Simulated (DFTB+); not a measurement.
Single-point calculation of C$_{2}$H$_{5}$NZn

The run: single-point calculation of C$_{2}$H$_{5}$NZn, SMILES C=[C](N)[ZnH]. Method and program: DFTB2, R-SCC (DFTB+ 25.1).

The geometry comes from this level: GFN2-xTB.

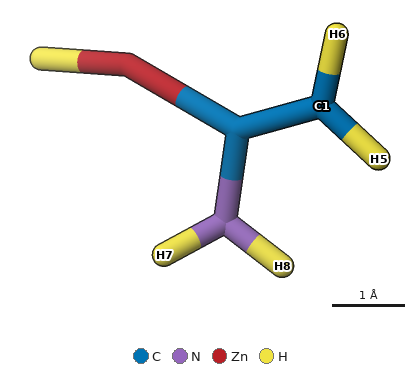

Figure 1. The structure (stick view, seen at a tilt; atoms are numbered from 1 in the order of the input). Sticks mark near contacts. Bond lengths as drawn: C–C 1.33 Å, C–H 1.07 to 1.08 Å, C–N 1.42 Å, C–Zn 1.97 Å, H–N 1.01 to 1.02 Å and H–Zn 1.53 Å.

## Input file (dftb_in.hsd)
```
Geometry = xyzFormat {
  <<< "mol.xyz"
}

Hamiltonian = DFTB {
  SCC = Yes
  SlaterKosterFiles = Type2FileNames {
    Prefix = "slakos/"
    Separator = ""
    Suffix = ".spl"
    LowerCaseTypeName = Yes
  }
  MaxAngularMomentum {
    C = "p"
    N = "p"
    Zn = "d"
    H = "s"
  }
  Filling = Fermi {
    Temperature [Kelvin] = 3000
  }
}

Options {
  WriteResultsTag = Yes
}

InputVersion = 25.1
```

## File mol.xyz
```
9

C      0.104520     0.843250    -1.252220
C     -0.001570     0.277470    -0.055920
N      0.465940    -1.048270     0.149270
Zn    -1.115320     0.428780     1.562270
H      0.636950     0.359120    -2.064150
H     -0.318760     1.807130    -1.468420
H      1.068500    -1.144490     0.959670
H      0.934550    -1.430770    -0.669480
H     -1.774810    -0.092230     2.838970
```

Command:
```bash
dftb+ > run.log
```

## Log
```
|  DFTB+ development version (commit: a23bfb2)

Reading input file 'dftb_in.hsd'
Parser version: 14

--------------------------------------------------------------------------------
Reading SK-files:
./slakos/cc.spl
./slakos/cn.spl
./slakos/czn.spl
./slakos/ch.spl
./slakos/nn.spl
./slakos/nzn.spl
./slakos/nh.spl
./slakos/znzn.spl
./slakos/znh.spl
./slakos/hh.spl
Done.

Processed input in HSD format written to 'dftb_pin.hsd'

Starting initialization...
--------------------------------------------------------------------------------
OpenMP threads:              1
Chosen random seed:          335994545
Current stacksize:           unlimited
Mode:                        Static calculation
Self consistent charges:     Yes
SCC-tolerance:                 0.100000E-04
Max. scc iterations:                    100
Shell resolved Hubbard:      No
Spin polarisation:           No
Nr. of up electrons:            15.000000
Nr. of down electrons:          15.000000
Periodic boundaries:         No
Electronic solver:           Relatively robust
Mixer:                       Broyden mixer
Mixing parameter:                  0.200000
Nr. of chrg. vec. in memory:            100
Max. SCC-cycles:                        100
Electronic temperature:              0.950045E-02 H      0.258520E+00 eV
Initial charges:             Set automatically (system chrg:   0.000E+00)
Included shells:             C:  s, p
                             N:  s, p
                            Zn:  s, p, d
                             H:  s
Extra options:
                             Mulliken analysis

--------------------------------------------------------------------------------

***  Geometry step: 0

 iSCC Total electronic   Diff electronic      SCC error
    1   -0.12199153E+02    0.00000000E+00    0.71867701E+00
    2   -0.12207847E+02   -0.12199153E+02    0.48048180E+00
    3   -0.12214920E+02   -0.86936292E-02    0.40908574E-01
    4   -0.12215070E+02   -0.70731547E-02    0.22913402E-01
    5   -0.12215105E+02   -0.14998275E-03    0.67610032E-02
    6   -0.12215109E+02   -0.34576130E-04    0.82198828E-03
    7   -0.12215109E+02   -0.43332474E-05    0.55618981E-03
    8   -0.12215109E+02    0.28275709E-06    0.26104978E-03
    9   -0.12215109E+02   -0.21411632E-06    0.12044856E-04
   10   -0.12215109E+02    0.20097914E-06    0.69283290E-05

Total Energy:                      -11.8950436918 H         -323.6806 eV
Extrapolated to 0K:                -11.8951871937 H         -323.6845 eV
Total Mermin free energy:          -11.8953306957 H         -323.6884 eV
Force related energy:              -11.8953306957 H         -323.6884 eV

--------------------------------------------------------------------------------
--------------------------------------------------------------------------------
SCC                                    +       0.00 ( 83.5%)       0.01 ( 93.7%)
--------------------------------------------------------------------------------
Missing                                +       0.00 ( 16.5%)       0.00 (  6.3%)
Total                                  =       0.00 (100.0%)       0.02 (100.0%)
--------------------------------------------------------------------------------
```

## File band.out
```
 KPT            1  SPIN            1  KWEIGHT    1.0000000000000000
     1    -19.9073  2.00000
     2    -16.0407  2.00000
     3    -12.5096  2.00000
     4    -11.1676  2.00000
     5    -10.9917  2.00000
     6    -10.7553  2.00000
     7    -10.7255  2.00000
     8    -10.7187  2.00000
     9    -10.5926  2.00000
    10     -9.6745  2.00000
    11     -8.8147  2.00000
    12     -7.6644  2.00000
    13     -7.1170  2.00000
    14     -5.9219  1.99988
    15     -5.2433  1.99833
    16     -1.5236  0.00135
    17     -1.2365  0.00044
    18      0.6760  0.00000
    19      1.5272  0.00000
    20      8.3979  0.00000
    21     11.2079  0.00000
    22     11.4879  0.00000
    23     13.0784  0.00000
    24     14.9343  0.00000
    25     19.1285  0.00000
    26     28.0329  0.00000
```

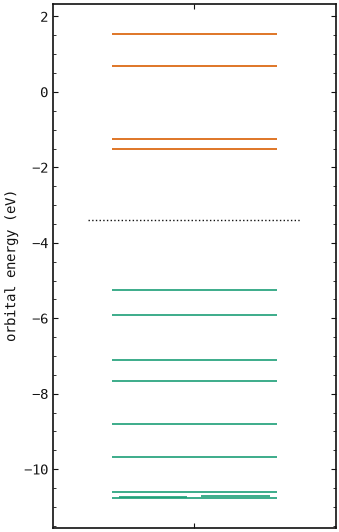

Figure 2. Orbital energies near the frontier; the dotted line parts filled from empty levels, and levels within 0.02 eV of each other stand side by side. Highest filled −5.24 eV, lowest empty −1.52 eV, 3.72 eV apart.

## Results in brief

```json
{"quantity": "outcome", "value": "converged"}
{"quantity": "Mermin free energy", "value": "−11.895331 hartree"}
{"quantity": "basis functions", "value": "26"}
{"quantity": "HOMO", "value": "−5.24 eV"}
{"quantity": "LUMO", "value": "−1.52 eV"}
{"quantity": "dipole moment", "value": "0.73 D"}
{"quantity": "hardware", "value": "1 thread of Intel Xeon (Granite Rapids), 192 GiB of memory available, shared host"}
{"quantity": "peak memory", "value": "0.071 GiB"}
```

## Notes

Settings chosen away from the usual ones: electronic_temperature. These settings are looser than, or depart from, a standard set-up, so the numbers are not reference values for this system.

Run time: the DFTB+ run behind this (9 atoms in its input) needed 0.08 s of wall time on one thread of Intel Xeon 6975P-C (Granite Rapids). The machine was shared, so the time is rough.
